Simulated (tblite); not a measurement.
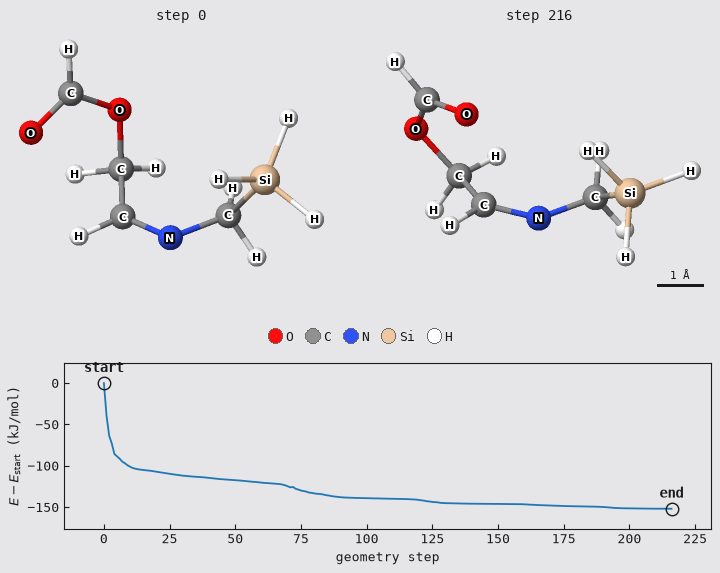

First and last geometry of a relaxation of C₄H₉NO₂Si (charge +1, multiplicity 2), with the history of the run. The picture is a ball-and-stick view, seen from a free direction.

These are results of GFN2-xTB geometry optimisation, gas phase in tblite, not measurements. 

Question: Read the history and describe the run.

Answer: It converged. The energy falls by 151.8 kJ/mol in 216 geometry steps. The atom that moves furthest after the best rigid fit is an O atom (1.77 Å). Largest moves by element: O 1.77 Å, H 1.53 Å, N 0.54 Å, C 0.50 Å, Si 0.45 Å. Near-neighbour distances that change, for instance: C–Si 1.885 → 2.079 Å, C–O 1.403 → 1.309 Å, C–N 1.409 → 1.339 Å, C–C 1.471 → 1.516 Å. Bond angles that change, for instance: C–N–C 120.2° → 141.8°, C–Si–H 111.2° → 99.9°, H–Si–H 106.2° → 116.2°. Among other motions, groups turn about C–O by about 95°, C–Si by about 55°, C–C by about 45°.

Timing: the GFN2-xTB geometry optimisation behind this (17 atoms in its input) took 1.3 s (wall time) on one thread of Arm Neoverse V2, with a peak memory of 0.18 GiB. The host was shared with other jobs, which can slow a run.
